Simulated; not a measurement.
**AlBH (sextet): inputs that go wrong**

3 inputs are run for AlBH (sextet) as typed; the log has to tell whether the result can be used and what must change.

The runs use an electronic-structure code, Gaussian basis; the settings change from run to run.

20 further runs of the same task are left out: 8 that didn't finish, 12 set aside as unsound or not needed.

**1. The geometry**

The geometry is a PBE0/def2-TZVP stationary point (not a proven minimum) of the parent state, kept for this charge and spin.

3 atoms, charge 0, spin multiplicity 6.

Atoms are counted from 1 here; the program's logs count them from 0.

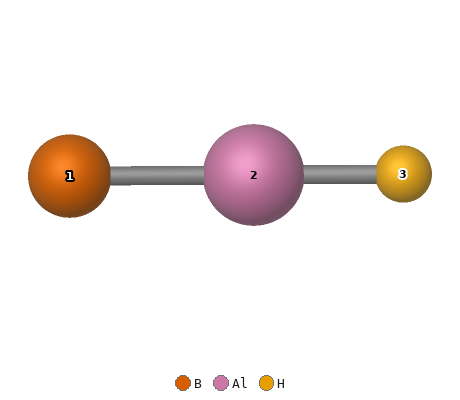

The structure; boron orange, aluminium pink, hydrogen amber; atoms are numbered from 1 in the order of the file.

**2. Attempt 1**

Input file in.yaml:

```yaml
crystal:
  periodic: [false, false, false]
  atoms:
    - {symbol: B, position_ang: [0.000000, 0.000000, 1.817000]}
    - {symbol: Al, position_ang: [0.000000, 0.000000, -0.120000]}
    - {symbol: H, position_ang: [0.000000, 0.000000, -1.697000]}
basis:
  gaussian: {orbitals: STO-3G}
magnetization: {spin_polarized: false, initial_magnetization: 5}
correlation: {active_space: {window: {electrons: 7, orbitals: 7}, places: [1, 2]}}
accuracy: high
```

On the command line:

```bash
dft run in.yaml --threads 1 --pin off --events-out ev --progress --plain --max-ram 2393MiB
```

Output:

```text
Error: invalid value for `correlation.active_space`: name one of window, places and ras
```

It took 0.03 s on 1 thread of Arm Neoverse N1, shared host.

Diagnosis: The run was refused. The active space is defined twice. To mend it, keep one definition.

**3. Attempt 2**

Input file in.yaml:

```yaml
crystal:
  periodic: [false, false, false]
  atoms:
    - {symbol: B, position_ang: [0.000000, 0.000000, 1.817000]}
    - {symbol: Al, position_ang: [0.000000, 0.000000, -0.120000]}
    - {symbol: H, position_ang: [0.000000, 0.000000, -1.697000]}
basis:
  gaussian: {orbitals: cc-pVTZ-DK}
magnetization: {spin_polarized: false, initial_magnetization: 5}
correlation: {method: caspt2, electrons: outside_noble_gas}
```

Launched as before.

Output:

```text
Error: YAML parse error: error: line 10 column 23: unknown variant `caspt2`, expected one of mp2, rpa, ccsd, ccsd_t, bccd, bccd_t, ccsdt, ccsdt_q, ccsdt_q_b, ccsdtq, fci, sc_nevpt2, fic_nevpt4_sd, fic_mrcisd_q, fic_mrcisd_q_relaxed
  --> <input>:10:23
   |
 8 |   gaussian: {orbitals: cc-pVTZ-DK}
 9 | magnetization: {spin_polarized: false, initial_magnetization: 5}
10 | correlation: {method: caspt2, electrons: outside_noble_gas}
   |                       ^ unknown variant `caspt2`, expected one of mp2, rpa, ccsd, ccsd_t, bccd, bccd_t, ccsdt, ccsdt_q, ccsdt_q_b, ccsdtq, fci, sc_nevpt2, fic_nevpt4_sd, fic_mrcisd_q, fic_mrcisd_q_relaxed
```

It took 0.03 s on 1 thread of Arm Neoverse N1, shared host.

**Diagnosis.** The run was refused. The method's name isn't one that the program knows. To mend it, name one from the list in the message.

**4. Attempt 3**

Input file in.yaml:

```yaml
crystal:
  periodic: [false, false, false]
  atoms:
    - {symbol: B, position_ang: [0.000000, 0.000000, 1.817000]}
    - {symbol: Al, position_ang: [0.000000, 0.000000, -0.120000]}
    - {symbol: H, position_ang: [0.000000, 0.000000, -1.697000]}
basis:
  gaussian: {orbitals: 6-31G}
magnetization: {spin_polarized: false, initial_magnetization: 5}
correlation: {method: mp4, electrons: valence}
accuracy: high
```

Same command.

Output:

```text
Error: YAML parse error: error: line 10 column 23: unknown variant `mp4`, expected one of mp2, rpa, ccsd, ccsd_t, bccd, bccd_t, ccsdt, ccsdt_q, ccsdt_q_b, ccsdtq, fci, sc_nevpt2, fic_nevpt4_sd, fic_mrcisd_q, fic_mrcisd_q_relaxed
  --> <input>:10:23
   |
 8 |   gaussian: {orbitals: 6-31G}
 9 | magnetization: {spin_polarized: false, initial_magnetization: 5}
10 | correlation: {method: mp4, electrons: valence}
   |                       ^ unknown variant `mp4`, expected one of mp2, rpa, ccsd, ccsd_t, bccd, bccd_t, ccsdt, ccsdt_q, ccsdt_q_b, ccsdtq, fci, sc_nevpt2, fic_nevpt4_sd, fic_mrcisd_q, fic_mrcisd_q_relaxed
11 | accuracy: high
   |
```

It took 0.03 s on 1 thread of Arm Neoverse N1, shared host.

What is wrong: The run was refused. The method's name isn't one that the program knows. Fix: name one from the list in the message.

**5. Summary**

```tsv
attempt	level	ended	cause	time
1	CASSCF(7,7)/STO-3G	refused	the active space is defined twice	0.03 s
2	'caspt2'/cc-pVTZ-DK	refused	the method's name isn't one that the program knows	0.03 s
3	'mp4'/6-31G	refused	the method's name isn't one that the program knows	0.03 s
```

3 refused.
